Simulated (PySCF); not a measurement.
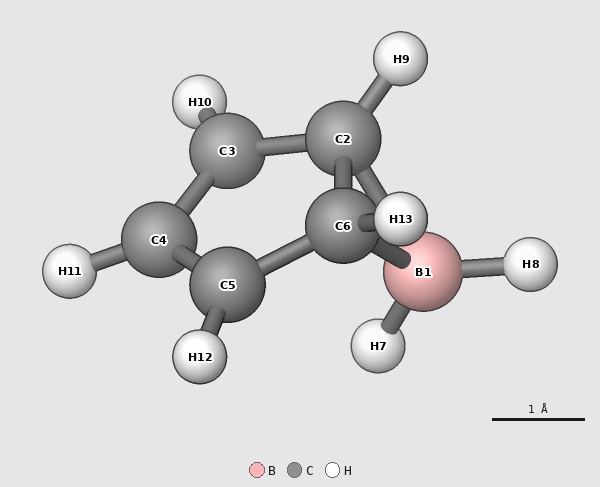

The input geometry (ball-and-stick view, seen at an oblique angle; atoms are numbered from 1 in the order of the input).

# C5H7B: geometry relaxation

System: C5H7B.
Method: PBE0-D3(BJ)/def2-SVP geometry optimisation from the GFN2-xTB point and Hessian, gas phase (PySCF 2.14.0).

What the program printed
```
step      E/eV     max force
  0     -5962.52935   0.9466
  1     -5962.62075   0.1852
  2     -5962.62237   0.0169
  3     -5962.62244   0.0098
```

Trajectory as extended XYZ (Å, eV, eV/Å), 4 frames, from step=0 to step=3
```
13
Properties=species:S:1:pos:R:3:forces:R:3 step=0 energy=-5962.52935
B     1.4442   -0.2046   -0.3253   -0.4170   0.0230   0.3000
C     0.4128    0.5325    0.8232   -0.3930  -0.3510   0.0070
C    -0.5816    1.2485    0.1132    0.2790  -0.2490   0.0470
C    -1.4057    0.3531   -0.5520   -0.3690   0.0690  -0.0090
C    -0.9782   -0.9369   -0.2755    0.3450   0.1080   0.1070
C     0.1555   -0.8841    0.5713   -0.2490   0.4370   0.1450
H     1.2554    0.0318   -1.4546   -0.2690   0.2010  -0.8640
H     2.5264   -0.4678    0.0434    0.8420  -0.2190   0.3730
H     0.9536    0.9240    1.6667    0.4430   0.1410   0.3600
H    -0.6480    2.3212    0.0605    0.0090   0.5770  -0.0630
H    -2.2143    0.6167   -1.2094   -0.3810   0.1430  -0.4140
H    -1.4026   -1.8393   -0.6799   -0.1860  -0.4880  -0.2520
H     0.4780   -1.6947    1.2009    0.3470  -0.3920   0.2640
13
Properties=species:S:1:pos:R:3:forces:R:3 step=1 energy=-5962.62075
B     1.4091   -0.1981   -0.3252    0.0360   0.0020  -0.0480
C     0.3886    0.5239    0.8682    0.0980   0.1080   0.1130
C    -0.5775    1.2485    0.1199   -0.0440   0.1640   0.0250
C    -1.4148    0.3552   -0.5539   -0.0620   0.0250  -0.0820
C    -0.9749   -0.9405   -0.2697   -0.1000  -0.1370  -0.0280
C     0.1330   -0.8837    0.6176    0.0500  -0.1660   0.0650
H     1.1657    0.0512   -1.4787    0.0010  -0.0110   0.0640
H     2.5335   -0.4667    0.0374   -0.0260   0.0020   0.0120
H     0.9962    0.9205    1.6867   -0.0620  -0.0460  -0.1170
H    -0.6135    2.3387    0.0409    0.0240  -0.0840   0.0000
H    -2.1921    0.6242   -1.2725    0.0690  -0.0230   0.0610
H    -1.3758   -1.8597   -0.7062    0.0510   0.0650   0.0260
H     0.5182   -1.7130    1.2178   -0.0360   0.1010  -0.0910
13
Properties=species:S:1:pos:R:3:forces:R:3 step=2 energy=-5962.62237
B     1.4120   -0.1990   -0.3240   -0.0020   0.0000   0.0000
C     0.3887    0.5256    0.8656    0.0030   0.0000   0.0150
C    -0.5809    1.2506    0.1214    0.0000   0.0080  -0.0050
C    -1.4180    0.3555   -0.5524    0.0040  -0.0020   0.0090
C    -0.9789   -0.9417   -0.2688   -0.0020  -0.0060  -0.0080
C     0.1328   -0.8843    0.6146    0.0010  -0.0050   0.0130
H     1.1713    0.0498   -1.4760    0.0000  -0.0010   0.0090
H     2.5326   -0.4685    0.0477   -0.0090   0.0020  -0.0030
H     0.9983    0.9210    1.6787   -0.0020  -0.0050  -0.0160
H    -0.6122    2.3386    0.0394    0.0000  -0.0110   0.0000
H    -2.1962    0.6238   -1.2662    0.0040   0.0000  -0.0060
H    -1.3743   -1.8596   -0.7079    0.0030   0.0100   0.0040
H     0.5203   -1.7113    1.2102    0.0010   0.0090  -0.0130
13
Properties=species:S:1:pos:R:3:forces:R:3 step=3 energy=-5962.62244
B     1.4098   -0.1985   -0.3237   -0.0020   0.0000   0.0020
C     0.3880    0.5253    0.8673   -0.0030  -0.0010  -0.0030
C    -0.5806    1.2505    0.1219    0.0010  -0.0090   0.0010
C    -1.4171    0.3553   -0.5524   -0.0040   0.0010  -0.0030
C    -0.9787   -0.9419   -0.2683    0.0040   0.0080   0.0040
C     0.1321   -0.8844    0.6164   -0.0010   0.0020  -0.0010
H     1.1674    0.0503   -1.4750    0.0010   0.0000   0.0010
H     2.5305   -0.4678    0.0465    0.0000   0.0000  -0.0010
H     0.9998    0.9210    1.6780    0.0010   0.0000   0.0000
H    -0.6114    2.3381    0.0393    0.0000   0.0030  -0.0010
H    -2.1925    0.6237   -1.2696    0.0040  -0.0010   0.0040
H    -1.3736   -1.8594   -0.7076   -0.0010  -0.0030  -0.0020
H     0.5219   -1.7118    1.2093    0.0010   0.0010  -0.0010
```

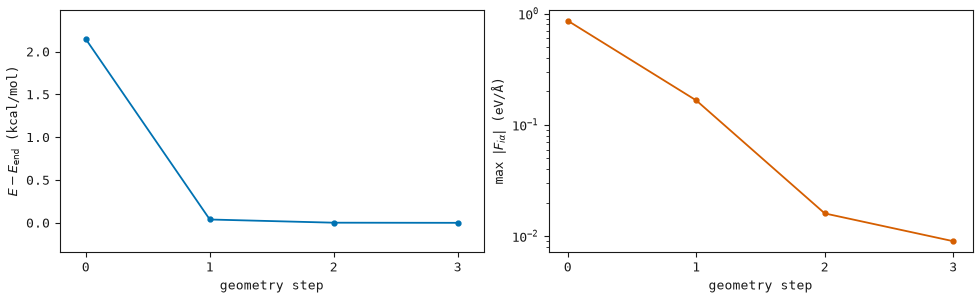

Progress of the relaxation, step by step (steps are counted from 0).

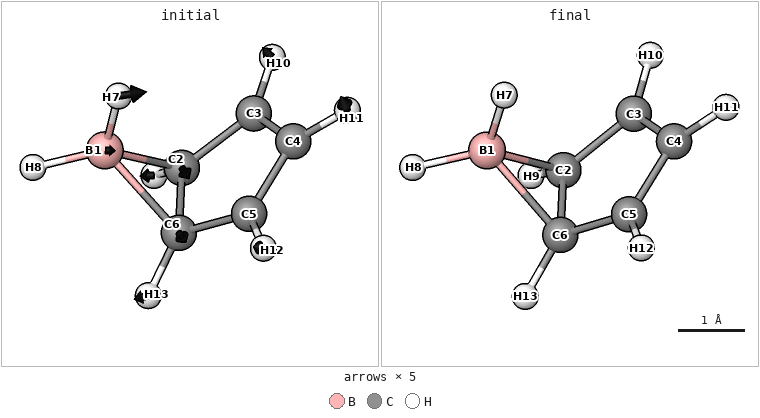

Before (left) and after (right) the relaxation, at one scale (ball-and-stick view, seen at a tilt). The black arrows give the displacements, magnified 5 times. The largest move after the best rigid fit is that of H7, 0.092 Å. Largest moves by element: H 0.092 Å, C 0.051 Å, B 0.035 Å. Distances before and after: B1–H8 1.173 → 1.211 Å, B1–H7 1.169 → 1.203 Å, B1–C2 1.711 → 1.728 Å, C4–H11 1.075 → 1.090 Å. Among the angles that change: B1–C2–C3 107.7° → 104.8°, B1–C2–H9 112.3° → 109.4°. Over 3 geometry steps the energy falls by 2.15 kcal/mol. Largest force component: 0.86 eV/Å at the start, 0.009 eV/Å at the end. (Atoms are counted from 1 in the order of the input.)

This output came from the following input.

Input
```
{"job": {"xc": "PBE0", "basis": "def2-SVP", "kind": "refine"}, "charge": 0, "multiplicity": 1}
B      1.444170    -0.204638    -0.325337
C      0.412823     0.532522     0.823179
C     -0.581610     1.248486     0.113189
C     -1.405686     0.353134    -0.551955
C     -0.978199    -0.936889    -0.275542
C      0.155541    -0.884141     0.571324
H      1.255368     0.031850    -1.454630
H      2.526430    -0.467780     0.043403
H      0.953645     0.923996     1.666692
H     -0.647969     2.321210     0.060473
H     -2.214268     0.616728    -1.209448
H     -1.402636    -1.839256    -0.679939
H      0.478003    -1.694735     1.200863
```

The first line tells a small driver script what to run in PySCF; the rest is the geometry in Å.

Launch command:
```bash
OMP_NUM_THREADS=1 python <driver script> task.json out
```

Key numbers

- outcome: converged
- total energy: −219.122335 hartree
- hardware: 1 CPU thread, shared host
- wall time: 29 s
- peak memory: 0.56 GiB

Hardware used: one thread of Arm Neoverse V2. The machine was shared with other jobs.
